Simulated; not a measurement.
# Ge2H6O: what the fields show

```
atom    x (Å)    y (Å)    z (Å)
  Ge   1.4955  -0.0252   0.5717
   H   2.0970  -0.6060  -0.7227
   H   2.4056   1.0508   1.1719
   H   1.2285  -1.1576   1.5817
   O  -0.0353   0.8017   0.1942
  Ge  -1.4993   0.1149  -0.5502
   H  -1.1680  -0.3738  -1.9731
   H  -2.0050  -1.0624   0.3058
   H  -2.5190   1.2576  -0.5795
```

Geometry: r2SCAN-D4/def2-SVP.

These are results of RKS PBE0-D4/def2-TZVP, not measurements.

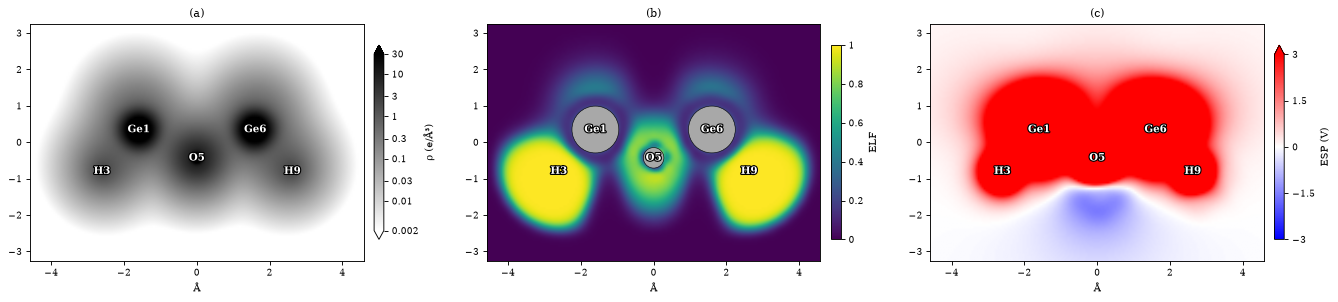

Figure 1. (a) total electron density; (b) ELF; (c) molecular electrostatic potential on the plane of atoms O5, Ge6 and H9. Grey discs cover the atomic cores in the ELF map.

> Interpret the plot.

The section cuts through Ge, H and O sites.
Ge–O (1.78 Å): ρ at the midpoint is about 0.96 e/Å³; the ELF peaks at about 0.85 in the valence shell of O, 0.6 Å from its nucleus, and is about 0.30 at the midpoint.
Ge–H (1.53 Å): ρ at the midpoint is about 1.1 e/Å³; the ELF climbs to about 1 towards the hydrogen.
The ELF also peaks beside O5, away from the bonds: lone-pair regions.
In this plane, outside the dense part of the molecule, the potential is most negative (−1.6 V) near O5.

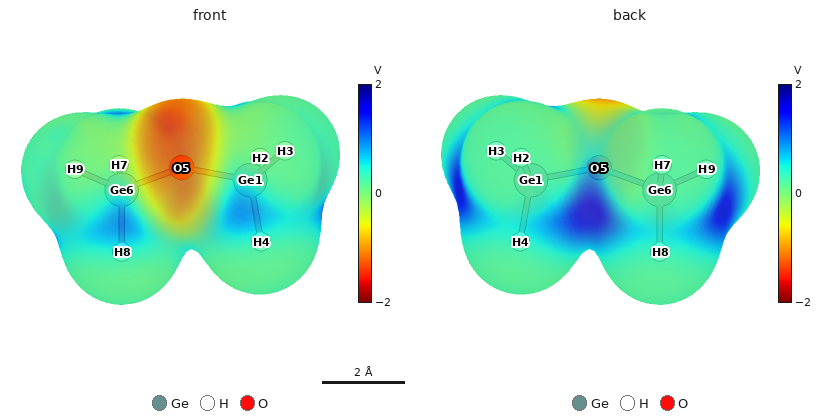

Figure 2. The molecular electrostatic potential painted on the density surface at 0.002 e/bohr³, seen from the front and from behind; the colour scale runs from red (negative) to blue (positive).

> Where is the surface potential most negative and most positive?

The most negative region (about −1.4 V) lies over O5, the most positive (about +1.6 V) over Ge1 and Ge6. O5 is a likely acceptor of a hydrogen bond.

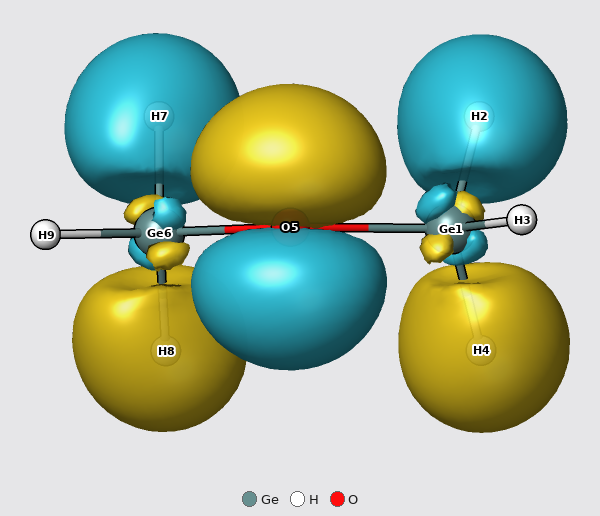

Figure 3. The HOMO at ±0.08 Å⁻³ᐟ² (yellow and cyan are the two phases), seen at a tilt.

> Where does this orbital lie, and at what energy?

By Hirshfeld shares it lies mainly on O5 (about 50 %), Ge1 (about 10 %), Ge6 (about 10 %), H4 (about 5 %), H7 (about 5 %), H2 (about 5 %) and H8 (about 5 %). Its energy is −8.19 eV.

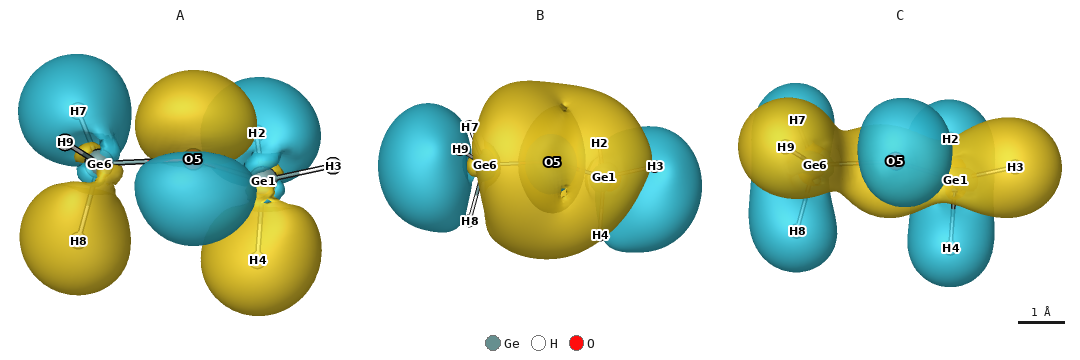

Figure 4. Three frontier orbitals at ±0.06 Å⁻³ᐟ² (yellow and cyan are the two phases), in no order.

> Which picture is the HOMO−1, the HOMO and the LUMO?

C is the HOMO−1 (−8.61 eV). By Hirshfeld shares it lies mainly on O5 (about 45 %), Ge1 (about 15 %), Ge6 (about 15 %), H3 (about 5 %) and H9 (about 5 %). A is the HOMO (−8.19 eV). By Hirshfeld shares it lies mainly on O5 (about 50 %), Ge1 (about 10 %), Ge6 (about 10 %), H4 (about 5 %), H7 (about 5 %), H2 (about 5 %) and H8 (about 5 %). B is the LUMO (−0.25 eV). It lies mainly on Ge1 (about 35 %), Ge6 (about 35 %) and O5 (about 15 %).

> What is the HOMO–LUMO gap?

7.94 eV between the orbital energies.

The PBE0-D4/def2-TZVP single point behind this (9 atoms in its input) took 1.7 s of wall time on 4 threads of Arm Neoverse V2. Launch command: `dft run in.yaml --threads 4 --pin off --events-out ev --progress --plain --max-ram 3916MiB`. The host was shared with other jobs. The program was a development build.
